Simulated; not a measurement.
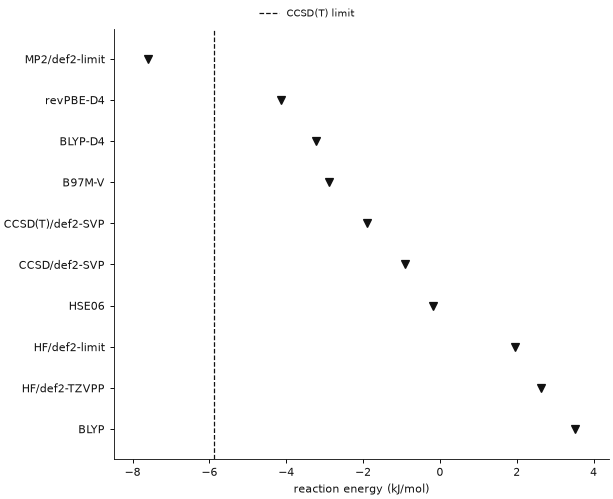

Electronic reaction energy of CH₈N₂OSi (NC(O)N[SiH3]) + CH₆ClNSi (CN[SiH2]Cl) → CH₈ClNSi₂ (CN([SiH3])[SiH2]Cl) + CH₆N₂O (NC(N)O) (SMILES in brackets) at several levels (functionals in def2-TZVPP unless a basis is named), isolated molecules at PBE0-D4 triple-zeta geometries, minima by their frequencies, no zero-point or thermal terms. The line is frozen-core CCSD(T) at the basis limit (MP2 extrapolated from triple and quadruple zeta, plus CCSD(T) less MP2 in a smaller set). No dispersion term is added to HSE06 and BLYP. The distance of CCSD(T)/def2-SVP and CCSD/def2-SVP to the limit includes basis error.

> What range do the values span, the line included?

From −7.6 kJ/mol (MP2/def2-limit) to 3.5 kJ/mol (BLYP).

> Give the values.

| level | kJ/mol | less CCSD(T) limit |
| --- | --- | --- |
| MP2/def2-limit | −7.6 | −1.7 |
| revPBE-D4 | −4.1 | 1.7 |
| BLYP-D4 | −3.2 | 2.6 |
| B97M-V | −2.9 | 3.0 |
| CCSD(T)/def2-SVP | −1.9 | 4.0 |
| CCSD/def2-SVP | −0.9 | 5.0 |
| HSE06 | −0.2 | 5.7 |
| HF/def2-limit | 2.0 | 7.8 |
| HF/def2-TZVPP | 2.6 | 8.5 |
| BLYP | 3.5 | 9.4 |
| CCSD(T) limit | −5.9 | 0.0 |

Caveats: one conformer of each flexible molecule.
